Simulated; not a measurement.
# BGeH$_{2}$P: what the fields show

```xyz
5

B    -0.1463   -0.5781   -0.1071
Ge   -0.7113    1.5547    0.1785
P    -0.9060   -0.2018    1.5061
H     0.2649   -1.5912   -0.5804
H     0.0443    0.3188   -1.0012
```

Geometry: PBE0-D4/def2-TZVP.

All numbers below come from isolated molecule in a Gaussian basis; Kohn-Sham density functional theory, functional PBE0.

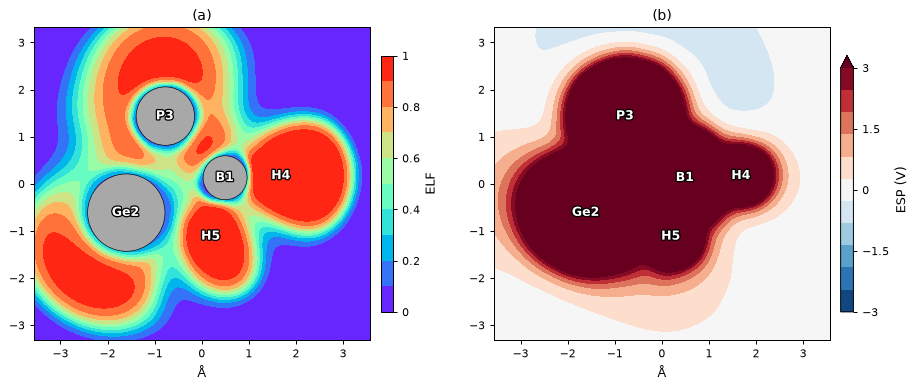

Figure 1. (a) electron localisation function; (b) electrostatic potential on the molecular plane. Grey discs cover the atomic cores in the ELF map.

### What does the map show?

The plane passes through B, Ge, P and H nuclei.
B–P (1.82 Å): the ELF peaks at about 0.90 between the atoms; a covalent bond.
Ge–P (2.21 Å): the ELF peaks at about 0.75 in the valence shell of P, 1.0 Å from its nucleus, and is about 0.70 at the midpoint.
Ge–B (2.22 Å): the ELF peaks at about 0.60 in the valence shell of B, 0.8 Å from its nucleus, and is about 0.35 at the midpoint.
B–H (1.19 Å): the ELF climbs to about 1 towards the hydrogen, as it does in any bond to H; an ordinary covalent bond to hydrogen.
Ge–H (1.87 Å): the ELF climbs to about 1 towards the hydrogen.
The ELF also peaks beside P3, away from the bonds: lone-pair regions.
In this plane, outside the dense part of the molecule, the potential is most negative (−0.4 V) near P3.

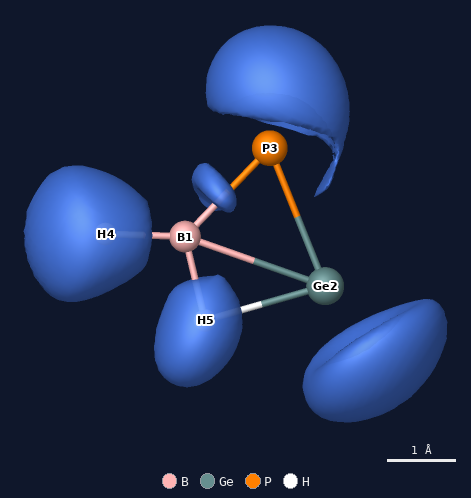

Figure 2. Isosurface of the ELF at 0.85 (blue), seen across its widest extent. Core shells and regions of very low density are left out.

### Identify the bonds, lone pairs and shells in this picture.

The ELF exceeds this value in one region between bonded B–P atoms (shared pairs), two regions around hydrogen nuclei, one lobe on Ge, pointing away from the bonds (lone pairs) and one lobe on P, pointing away from the bonds (lone pairs).

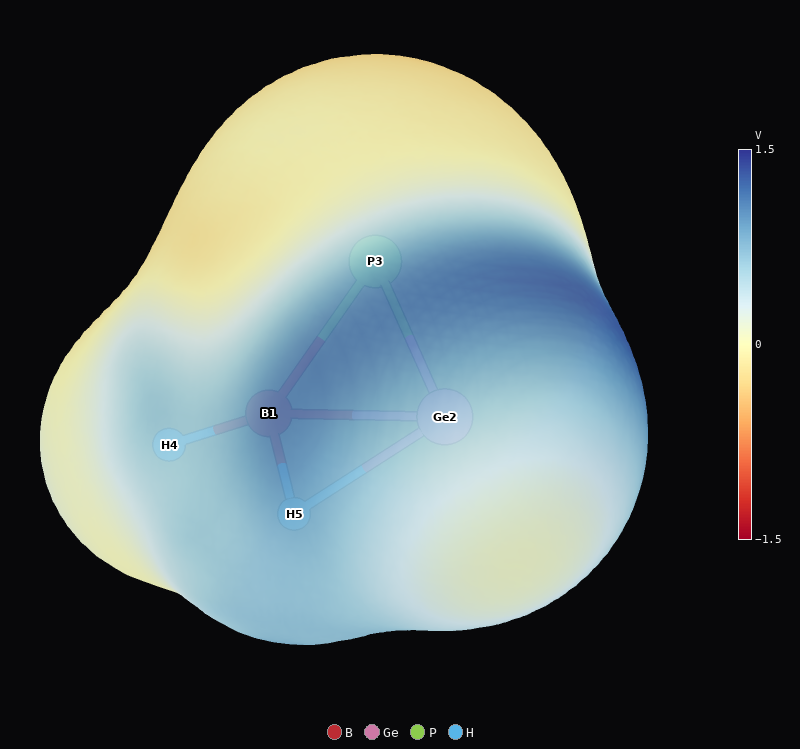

Figure 3. The molecular electrostatic potential painted on the density surface at 0.002 e/bohr³, seen at a tilt; red is negative and blue positive.

### Where is the surface potential most negative and most positive?

The most negative region (about −0.4 V, or −9 kcal/mol for a unit charge) lies over P3, the most positive (about +1.3 V, or +30 kcal/mol for a unit charge) over Ge2.

### How polar is the molecule by this calculation?

Its dipole moment is 1.47 D.

Cost: the run behind this (5 atoms in its input) took 3.3 s of wall time on 2 threads of Arm Neoverse V1. Launch command: `dft run input.yaml --threads 2 --pin off --max-ram 4350MiB --events-out events.jsonl --progress --plain --runs-dir runs`. The host was shared, so the time is rough. The program was a development build.
